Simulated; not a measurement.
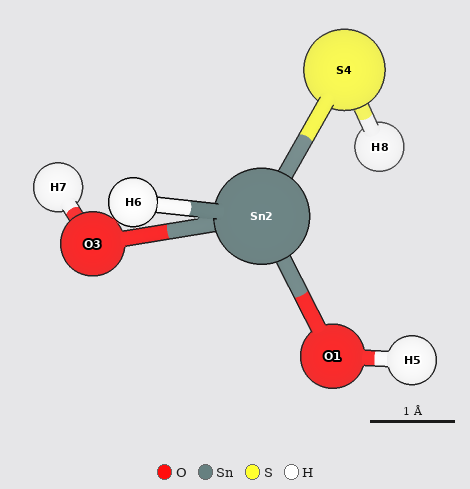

Figure 1. The input geometry (ball-and-stick view, seen at a tilt; atoms are numbered from 1 in the order of the input). Sticks mark near contacts.

**SnH4SO2: molecular dynamics (part 1 of 3)**

System: SnH4SO2.
Method: RKS PBE0/def2-SVP.

It belongs to a series of runs on one base structure; here: dynamics from the highest image of the converged band. Figures and captions count atoms from 1; the log counts them from 0 in places.

The input:
```yaml
crystal:
  periodic: [false, false, false]
  atoms:
    - { symbol: O, position_ang: [-1.088951, 0.978813, -1.13673] }
    - { symbol: Sn, position_ang: [-0.131596, 0.461603, 0.525063] }
    - { symbol: O, position_ang: [1.869393, 0.431765, -0.172154] }
    - { symbol: S, position_ang: [-0.897733, -1.812997, 0.949302] }
    - { symbol: H, position_ang: [-2.041531, 1.067144, -1.012301] }
    - { symbol: H, position_ang: [1.367535, 1.136688, 1.166091] }
    - { symbol: H, position_ang: [2.365084, -0.393746, -0.05442] }
    - { symbol: H, position_ang: [-1.3501, -1.926169, -0.320749] }
basis:
  gaussian: { orbitals: def2-SVP }
hamiltonian:
  xc: pbe0
md:
  timestep: 0.5
  n_steps: 200
  ensemble: nve
  temperature: 300.0
  initial_velocities: maxwell_boltzmann
  seed: 7002
```

Hardware: 2 threads of Arm Neoverse V1, 24 GiB of memory available, shared host.

Run as:
```bash
dft run input.yaml --threads 2 --pin off --max-ram 3072MiB --backend cpu --events-out ev --progress --plain --runs-dir out
```

What the program printed:
```
Engine: dft, aarch64-unknown-linux-gnu
Functional definition: PBE0
  parameter a = 0.25
  parameter kappa = 0.804
  parameter beta = 0.06672455060314922
  exchange = (1 - a)*pbe_x(kappa = kappa, mu = beta*pi^2/3) + a*exact_x
  correlation = pbe_c(beta = beta)
1041 factors; integrals over basis functions are off by at most 3.3e-4 eV
mean field evaluation 1: about -20800.6588 eV, gradient 7.2e1 eV
mean field evaluation 2: about -20735.9904 eV, gradient 1.8e2 eV
mean field evaluation 4: about -20809.5803 eV, gradient 2.1e1 eV
mean field evaluation 8: about -20810.5301 eV, gradient 5.9e-2 eV
mean field evaluation 16: about -20810.5298 eV, gradient 2.1e-5 eV
mean field -20810.52983536 eV, -764.7728655657 hartree, gradient 2.1e-5 eV, S^2 0.000000; 0 other end points of the search recorded, 0 dependent functions left out
the calculation of the forces begins
reference -20810.52986248 eV, -764.7728665623 hartree; 29, 29 occupied and 63, 63 virtual orbitals, 1041 factors
md step     0: t =     0.00 fs  T =   300.0 K  F+E_penalty+E_count = -20810.52983536 eV  E_kin = 0.232668 eV  conserved = -20810.29716736 eV  (27 SCF iters)
these checks for a lower state are left out or cut short: starts, cluster_reference, orbital_swaps, neighbouring_geometries, increment
1041 factors; integrals over basis functions are off by at most 3.4e-4 eV
mean field -20810.52760143 eV, -764.7727834702 hartree, gradient 1.1e-5 eV, S^2 0.000000; 0 other end points of the search recorded, 0 dependent functions left out
the calculation of the forces begins
reference -20810.52762858 eV, -764.7727844682 hartree; 29, 29 occupied and 63, 63 virtual orbitals, 1041 factors
md step     1: t =     0.50 fs  T =   297.2 K  F+E_penalty+E_count = -20810.52760143 eV  E_kin = 0.230470 eV  conserved = -20810.29713097 eV  (31 SCF iters)
[... from here on the SCF iterations and repeated set-up lines of each step are left out, up to the last step ...]
md step     2: t =     1.00 fs  T =   289.4 K  F+E_penalty+E_count = -20810.52148182 eV  E_kin = 0.224456 eV  conserved = -20810.29702628 eV  (31 SCF iters)
md step     3: t =     1.50 fs  T =   278.8 K  F+E_penalty+E_count = -20810.51313711 eV  E_kin = 0.216239 eV  conserved = -20810.29689779 eV  (30 SCF iters)
md step     4: t =     2.00 fs  T =   268.0 K  F+E_penalty+E_count = -20810.50461095 eV  E_kin = 0.207821 eV  conserved = -20810.29678982 eV  (30 SCF iters)
md step     5: t =     2.50 fs  T =   259.0 K  F+E_penalty+E_count = -20810.49762549 eV  E_kin = 0.200894 eV  conserved = -20810.29673187 eV  (30 SCF iters)
md step     6: t =     3.00 fs  T =   253.2 K  F+E_penalty+E_count = -20810.49310913 eV  E_kin = 0.196378 eV  conserved = -20810.29673129 eV  (30 SCF iters)
md step     7: t =     3.50 fs  T =   250.5 K  F+E_penalty+E_count = -20810.49108205 eV  E_kin = 0.194310 eV  conserved = -20810.29677196 eV  (29 SCF iters)
md step     8: t =     4.00 fs  T =   250.3 K  F+E_penalty+E_count = -20810.49091975 eV  E_kin = 0.194101 eV  conserved = -20810.29681881 eV  (29 SCF iters)
md step     9: t =     4.50 fs  T =   251.5 K  F+E_penalty+E_count = -20810.49191008 eV  E_kin = 0.195079 eV  conserved = -20810.29683104 eV  (30 SCF iters)
md step    10: t =     5.00 fs  T =   254.1 K  F+E_penalty+E_count = -20810.49388863 eV  E_kin = 0.197106 eV  conserved = -20810.29678229 eV  (30 SCF iters)
md step    11: t =     5.50 fs  T =   259.1 K  F+E_penalty+E_count = -20810.49763193 eV  E_kin = 0.200952 eV  conserved = -20810.29668029 eV  (30 SCF iters)
md step    12: t =     6.00 fs  T =   268.4 K  F+E_penalty+E_count = -20810.50471978 eV  E_kin = 0.208151 eV  conserved = -20810.29656923 eV  (31 SCF iters)
md step    13: t =     6.50 fs  T =   284.1 K  F+E_penalty+E_count = -20810.51685226 eV  E_kin = 0.220349 eV  conserved = -20810.29650372 eV  (31 SCF iters)
md step    14: t =     7.00 fs  T =   307.5 K  F+E_penalty+E_count = -20810.53502603 eV  E_kin = 0.238519 eV  conserved = -20810.29650712 eV  (30 SCF iters)
md step    15: t =     7.50 fs  T =   338.6 K  F+E_penalty+E_count = -20810.55919016 eV  E_kin = 0.262642 eV  conserved = -20810.29654770 eV  (30 SCF iters)
md step    16: t =     8.00 fs  T =   376.7 K  F+E_penalty+E_count = -20810.58873107 eV  E_kin = 0.292177 eV  conserved = -20810.29655449 eV  (30 SCF iters)
md step    17: t =     8.50 fs  T =   421.8 K  F+E_penalty+E_count = -20810.62355686 eV  E_kin = 0.327098 eV  conserved = -20810.29645861 eV  (30 SCF iters)
md step    18: t =     9.00 fs  T =   475.7 K  F+E_penalty+E_count = -20810.66517344 eV  E_kin = 0.368948 eV  conserved = -20810.29622541 eV  (27 SCF iters)
md step    19: t =     9.50 fs  T =   543.3 K  F+E_penalty+E_count = -20810.71725460 eV  E_kin = 0.421393 eV  conserved = -20810.29586162 eV  (30 SCF iters)
md step    20: t =    10.00 fs  T =   632.0 K  F+E_penalty+E_count = -20810.78558025 eV  E_kin = 0.490173 eV  conserved = -20810.29540699 eV  (33 SCF iters)
md step    21: t =    10.50 fs  T =   751.1 K  F+E_penalty+E_count = -20810.87746650 eV  E_kin = 0.582534 eV  conserved = -20810.29493244 eV  (33 SCF iters)
md step    22: t =    11.00 fs  T =   910.5 K  F+E_penalty+E_count = -20811.00072341 eV  E_kin = 0.706151 eV  conserved = -20810.29457285 eV  (32 SCF iters)
md step    23: t =    11.50 fs  T =  1118.0 K  F+E_penalty+E_count = -20811.16170846 eV  E_kin = 0.867094 eV  conserved = -20810.29461469 eV  (32 SCF iters)
md step    24: t =    12.00 fs  T =  1374.0 K  F+E_penalty+E_count = -20811.36126490 eV  E_kin = 1.065630 eV  conserved = -20810.29563525 eV  (32 SCF iters)
md step    25: t =    12.50 fs  T =  1661.0 K  F+E_penalty+E_count = -20811.58672393 eV  E_kin = 1.288173 eV  conserved = -20810.29855046 eV  (32 SCF iters)
md step    26: t =    13.00 fs  T =  1928.7 K  F+E_penalty+E_count = -20811.79988667 eV  E_kin = 1.495826 eV  conserved = -20810.30406055 eV  (32 SCF iters)
md step    27: t =    13.50 fs  T =  2088.3 K  F+E_penalty+E_count = -20811.93017108 eV  E_kin = 1.619577 eV  conserved = -20810.31059396 eV  (32 SCF iters)
md step    28: t =    14.00 fs  T =  2051.4 K  F+E_penalty+E_count = -20811.90241900 eV  E_kin = 1.590955 eV  conserved = -20810.31146406 eV  (32 SCF iters)
md step    29: t =    14.50 fs  T =  1845.5 K  F+E_penalty+E_count = -20811.73075500 eV  E_kin = 1.431279 eV  conserved = -20810.29947637 eV  (32 SCF iters)
md step    30: t =    15.00 fs  T =  1688.6 K  F+E_penalty+E_count = -20811.59557839 eV  E_kin = 1.309598 eV  conserved = -20810.28598081 eV  (32 SCF iters)
md step    31: t =    15.50 fs  T =  1784.0 K  F+E_penalty+E_count = -20811.67593381 eV  E_kin = 1.383568 eV  conserved = -20810.29236537 eV  (32 SCF iters)
md step    32: t =    16.00 fs  T =  2039.3 K  F+E_penalty+E_count = -20811.88926256 eV  E_kin = 1.581624 eV  conserved = -20810.30763816 eV  (32 SCF iters)
md step    33: t =    16.50 fs  T =  2203.7 K  F+E_penalty+E_count = -20812.02136911 eV  E_kin = 1.709064 eV  conserved = -20810.31230547 eV  (31 SCF iters)
md step    34: t =    17.00 fs  T =  2162.1 K  F+E_penalty+E_count = -20811.98486616 eV  E_kin = 1.676815 eV  conserved = -20810.30805114 eV  (32 SCF iters)
md step    35: t =    17.50 fs  T =  1961.4 K  F+E_penalty+E_count = -20811.82352547 eV  E_kin = 1.521209 eV  conserved = -20810.30231671 eV  (28 SCF iters)
md step    36: t =    18.00 fs  T =  1697.0 K  F+E_penalty+E_count = -20811.61430053 eV  E_kin = 1.316121 eV  conserved = -20810.29817947 eV  (32 SCF iters)
md step    37: t =    18.50 fs  T =  1446.0 K  F+E_penalty+E_count = -20811.41727334 eV  E_kin = 1.121495 eV  conserved = -20810.29577857 eV  (32 SCF iters)
md step    38: t =    19.00 fs  T =  1256.5 K  F+E_penalty+E_count = -20811.26900616 eV  E_kin = 0.974461 eV  conserved = -20810.29454540 eV  (31 SCF iters)
md step    39: t =    19.50 fs  T =  1154.1 K  F+E_penalty+E_count = -20811.18902963 eV  E_kin = 0.895036 eV  conserved = -20810.29399392 eV  (34 SCF iters)
md step    40: t =    20.00 fs  T =  1150.9 K  F+E_penalty+E_count = -20811.18643269 eV  E_kin = 0.892587 eV  conserved = -20810.29384587 eV  (34 SCF iters)
md step    41: t =    20.50 fs  T =  1250.4 K  F+E_penalty+E_count = -20811.26379782 eV  E_kin = 0.969783 eV  conserved = -20810.29401481 eV  (32 SCF iters)
md step    42: t =    21.00 fs  T =  1449.0 K  F+E_penalty+E_count = -20811.41841586 eV  E_kin = 1.123809 eV  conserved = -20810.29460645 eV  (32 SCF iters)
md step    43: t =    21.50 fs  T =  1733.9 K  F+E_penalty+E_count = -20811.64070974 eV  E_kin = 1.344736 eV  conserved = -20810.29597385 eV  (32 SCF iters)
md step    44: t =    22.00 fs  T =  2076.3 K  F+E_penalty+E_count = -20811.90909708 eV  E_kin = 1.610270 eV  conserved = -20810.29882664 eV  (32 SCF iters)
md step    45: t =    22.50 fs  T =  2418.9 K  F+E_penalty+E_count = -20812.18017237 eV  E_kin = 1.875972 eV  conserved = -20810.30419992 eV  (32 SCF iters)
md step    46: t =    23.00 fs  T =  2660.9 K  F+E_penalty+E_count = -20812.37617958 eV  E_kin = 2.063682 eV  conserved = -20810.31249789 eV  (31 SCF iters)
md step    47: t =    23.50 fs  T =  2665.8 K  F+E_penalty+E_count = -20812.38729529 eV  E_kin = 2.067451 eV  conserved = -20810.31984397 eV  (31 SCF iters)
md step    48: t =    24.00 fs  T =  2357.5 K  F+E_penalty+E_count = -20812.14205044 eV  E_kin = 1.828398 eV  conserved = -20810.31365258 eV  (31 SCF iters)
md step    49: t =    24.50 fs  T =  1924.8 K  F+E_penalty+E_count = -20811.78094252 eV  E_kin = 1.492788 eV  conserved = -20810.28815444 eV  (31 SCF iters)
md step    50: t =    25.00 fs  T =  1805.2 K  F+E_penalty+E_count = -20811.67819158 eV  E_kin = 1.400080 eV  conserved = -20810.27811201 eV  (31 SCF iters)
md step    51: t =    25.50 fs  T =  2146.3 K  F+E_penalty+E_count = -20811.96665419 eV  E_kin = 1.664586 eV  conserved = -20810.30206815 eV  (31 SCF iters)
md step    52: t =    26.00 fs  T =  2574.8 K  F+E_penalty+E_count = -20812.31642825 eV  E_kin = 1.996877 eV  conserved = -20810.31955107 eV  (31 SCF iters)
md step    53: t =    26.50 fs  T =  2736.6 K  F+E_penalty+E_count = -20812.43916821 eV  E_kin = 2.122418 eV  conserved = -20810.31675058 eV  (29 SCF iters)
md step    54: t =    27.00 fs  T =  2604.9 K  F+E_penalty+E_count = -20812.32770775 eV  E_kin = 2.020289 eV  conserved = -20810.30741852 eV  (32 SCF iters)
md step    55: t =    27.50 fs  T =  2316.5 K  F+E_penalty+E_count = -20812.09663580 eV  E_kin = 1.796551 eV  conserved = -20810.30008480 eV  (32 SCF iters)
md step    56: t =    28.00 fs  T =  2002.7 K  F+E_penalty+E_count = -20811.84918114 eV  E_kin = 1.553197 eV  conserved = -20810.29598368 eV  (31 SCF iters)
md step    57: t =    28.50 fs  T =  1744.3 K  F+E_penalty+E_count = -20811.64696796 eV  E_kin = 1.352846 eV  conserved = -20810.29412215 eV  (32 SCF iters)
md step    58: t =    29.00 fs  T =  1580.8 K  F+E_penalty+E_count = -20811.51947711 eV  E_kin = 1.226012 eV  conserved = -20810.29346544 eV  (32 SCF iters)
md step    59: t =    29.50 fs  T =  1527.3 K  F+E_penalty+E_count = -20811.47785333 eV  E_kin = 1.184479 eV  conserved = -20810.29337398 eV  (32 SCF iters)
md step    60: t =    30.00 fs  T =  1586.6 K  F+E_penalty+E_count = -20811.52408718 eV  E_kin = 1.230486 eV  conserved = -20810.29360102 eV  (32 SCF iters)
md step    61: t =    30.50 fs  T =  1754.1 K  F+E_penalty+E_count = -20811.65468186 eV  E_kin = 1.360422 eV  conserved = -20810.29425972 eV  (32 SCF iters)
md step    62: t =    31.00 fs  T =  2015.6 K  F+E_penalty+E_count = -20811.85904005 eV  E_kin = 1.563200 eV  conserved = -20810.29584009 eV  (31 SCF iters)
md step    63: t =    31.50 fs  T =  2337.9 K  F+E_penalty+E_count = -20812.11241007 eV  E_kin = 1.813185 eV  conserved = -20810.29922482 eV  (31 SCF iters)
md step    64: t =    32.00 fs  T =  2654.1 K  F+E_penalty+E_count = -20812.36381730 eV  E_kin = 2.058431 eV  conserved = -20810.30538588 eV  (31 SCF iters)
md step    65: t =    32.50 fs  T =  2851.6 K  F+E_penalty+E_count = -20812.52532580 eV  E_kin = 2.211552 eV  conserved = -20810.31377358 eV  (31 SCF iters)
md step    66: t =    33.00 fs  T =  2798.7 K  F+E_penalty+E_count = -20812.48891150 eV  E_kin = 2.170566 eV  conserved = -20810.31834511 eV  (30 SCF iters)
md step    67: t =    33.50 fs  T =  2469.9 K  F+E_penalty+E_count = -20812.22287971 eV  E_kin = 1.915574 eV  conserved = -20810.30730552 eV  (31 SCF iters)
md step    68: t =    34.00 fs  T =  2106.3 K  F+E_penalty+E_count = -20811.91901568 eV  E_kin = 1.633567 eV  conserved = -20810.28544843 eV  (31 SCF iters)
md step    69: t =    34.50 fs  T =  2060.5 K  F+E_penalty+E_count = -20811.88390079 eV  E_kin = 1.598013 eV  conserved = -20810.28588815 eV  (31 SCF iters)
md step    70: t =    35.00 fs  T =  2331.4 K  F+E_penalty+E_count = -20812.11460358 eV  E_kin = 1.808145 eV  conserved = -20810.30645833 eV  (32 SCF iters)
md step    71: t =    35.50 fs  T =  2585.8 K  F+E_penalty+E_count = -20812.32101414 eV  E_kin = 2.005450 eV  conserved = -20810.31556385 eV  (31 SCF iters)
md step    72: t =    36.00 fs  T =  2610.3 K  F+E_penalty+E_count = -20812.33551700 eV  E_kin = 2.024427 eV  conserved = -20810.31108978 eV  (29 SCF iters)
md step    73: t =    36.50 fs  T =  2429.9 K  F+E_penalty+E_count = -20812.18846517 eV  E_kin = 1.884546 eV  conserved = -20810.30391961 eV  (32 SCF iters)
md step    74: t =    37.00 fs  T =  2155.1 K  F+E_penalty+E_count = -20811.97030222 eV  E_kin = 1.671423 eV  conserved = -20810.29887958 eV  (32 SCF iters)
md step    75: t =    37.50 fs  T =  1877.4 K  F+E_penalty+E_count = -20811.75218612 eV  E_kin = 1.456054 eV  conserved = -20810.29613190 eV  (31 SCF iters)
md step    76: t =    38.00 fs  T =  1651.2 K  F+E_penalty+E_count = -20811.57539345 eV  E_kin = 1.280624 eV  conserved = -20810.29476972 eV  (32 SCF iters)
md step    77: t =    38.50 fs  T =  1505.1 K  F+E_penalty+E_count = -20811.46140040 eV  E_kin = 1.167313 eV  conserved = -20810.29408734 eV  (32 SCF iters)
md step    78: t =    39.00 fs  T =  1454.0 K  F+E_penalty+E_count = -20811.42137224 eV  E_kin = 1.127639 eV  conserved = -20810.29373313 eV  (32 SCF iters)
md step    79: t =    39.50 fs  T =  1505.3 K  F+E_penalty+E_count = -20811.46111195 eV  E_kin = 1.167468 eV  conserved = -20810.29364349 eV  (32 SCF iters)
md step    80: t =    40.00 fs  T =  1660.6 K  F+E_penalty+E_count = -20811.58188697 eV  E_kin = 1.287881 eV  conserved = -20810.29400617 eV  (32 SCF iters)
md step    81: t =    40.50 fs  T =  1911.2 K  F+E_penalty+E_count = -20811.77755788 eV  E_kin = 1.482270 eV  conserved = -20810.29528788 eV  (31 SCF iters)
md step    82: t =    41.00 fs  T =  2230.0 K  F+E_penalty+E_count = -20812.02777581 eV  E_kin = 1.729499 eV  conserved = -20810.29827636 eV  (31 SCF iters)
md step    83: t =    41.50 fs  T =  2557.1 K  F+E_penalty+E_count = -20812.28716423 eV  E_kin = 1.983212 eV  conserved = -20810.30395211 eV  (31 SCF iters)
md step    84: t =    42.00 fs  T =  2787.2 K  F+E_penalty+E_count = -20812.47400930 eV  E_kin = 2.161606 eV  conserved = -20810.31240309 eV  (31 SCF iters)
md step    85: t =    42.50 fs  T =  2783.1 K  F+E_penalty+E_count = -20812.47766934 eV  E_kin = 2.158483 eV  conserved = -20810.31918615 eV  (31 SCF iters)
md step    86: t =    43.00 fs  T =  2481.6 K  F+E_penalty+E_count = -20812.23651119 eV  E_kin = 1.924644 eV  conserved = -20810.31186768 eV  (31 SCF iters)
md step    87: t =    43.50 fs  T =  2086.4 K  F+E_penalty+E_count = -20811.90550680 eV  E_kin = 1.618152 eV  conserved = -20810.28735455 eV  (31 SCF iters)
md step    88: t =    44.00 fs  T =  2013.0 K  F+E_penalty+E_count = -20811.84184608 eV  E_kin = 1.561218 eV  conserved = -20810.28062840 eV  (31 SCF iters)
md step    89: t =    44.50 fs  T =  2359.2 K  F+E_penalty+E_count = -20812.13399179 eV  E_kin = 1.829696 eV  conserved = -20810.30429626 eV  (31 SCF iters)
md step    90: t =    45.00 fs  T =  2750.0 K  F+E_penalty+E_count = -20812.45214703 eV  E_kin = 2.132783 eV  conserved = -20810.31936407 eV  (31 SCF iters)
md step    91: t =    45.50 fs  T =  2868.9 K  F+E_penalty+E_count = -20812.54064204 eV  E_kin = 2.224979 eV  conserved = -20810.31566279 eV  (28 SCF iters)
md step    92: t =    46.00 fs  T =  2710.1 K  F+E_penalty+E_count = -20812.40843842 eV  E_kin = 2.101833 eV  conserved = -20810.30660585 eV  (32 SCF iters)
md step    93: t =    46.50 fs  T =  2409.6 K  F+E_penalty+E_count = -20812.16853585 eV  E_kin = 1.868775 eV  conserved = -20810.29976115 eV  (32 SCF iters)
md step    94: t =    47.00 fs  T =  2091.5 K  F+E_penalty+E_count = -20811.91803446 eV  E_kin = 1.622079 eV  conserved = -20810.29595518 eV  (32 SCF iters)
md step    95: t =    47.50 fs  T =  1831.6 K  F+E_penalty+E_count = -20811.71461180 eV  E_kin = 1.420498 eV  conserved = -20810.29411376 eV  (32 SCF iters)
md step    96: t =    48.00 fs  T =  1668.9 K  F+E_penalty+E_count = -20811.58757845 eV  E_kin = 1.294295 eV  conserved = -20810.29328308 eV  (32 SCF iters)
md step    97: t =    48.50 fs  T =  1621.6 K  F+E_penalty+E_count = -20811.55062506 eV  E_kin = 1.257631 eV  conserved = -20810.29299362 eV  (32 SCF iters)
md step    98: t =    49.00 fs  T =  1695.9 K  F+E_penalty+E_count = -20811.60848585 eV  E_kin = 1.315279 eV  conserved = -20810.29320687 eV  (32 SCF iters)
md step    99: t =    49.50 fs  T =  1886.7 K  F+E_penalty+E_count = -20811.75746873 eV  E_kin = 1.463230 eV  conserved = -20810.29423881 eV  (32 SCF iters)
md step   100: t =    50.00 fs  T =  2171.5 K  F+E_penalty+E_count = -20811.98084204 eV  E_kin = 1.684104 eV  conserved = -20810.29673836 eV  (31 SCF iters)
md step   101: t =    50.50 fs  T =  2499.0 K  F+E_penalty+E_count = -20812.23971031 eV  E_kin = 1.938091 eV  conserved = -20810.30161897 eV  (31 SCF iters)
md step   102: t =    51.00 fs  T =  2774.9 K  F+E_penalty+E_count = -20812.46152678 eV  E_kin = 2.152134 eV  conserved = -20810.30939322 eV  (32 SCF iters)
md step   103: t =    51.50 fs  T =  2863.9 K  F+E_penalty+E_count = -20812.53868592 eV  E_kin = 2.221147 eV  conserved = -20810.31753898 eV  (31 SCF iters)
md step   104: t =    52.00 fs  T =  2656.8 K  F+E_penalty+E_count = -20812.37687682 eV  E_kin = 2.060508 eV  conserved = -20810.31636882 eV  (31 SCF iters)
md step   105: t =    52.50 fs  T =  2242.0 K  F+E_penalty+E_count = -20812.03569971 eV  E_kin = 1.738810 eV  conserved = -20810.29689007 eV  (31 SCF iters)
md step   106: t =    53.00 fs  T =  1978.0 K  F+E_penalty+E_count = -20811.81454756 eV  E_kin = 1.534068 eV  conserved = -20810.28047949 eV  (31 SCF iters)
```

The PBE0/def2-SVP dynamics run behind this (8 atoms in its input) needed 8.4 min on 2 threads of Arm Neoverse V1. The machine was shared, and the program was a development build.
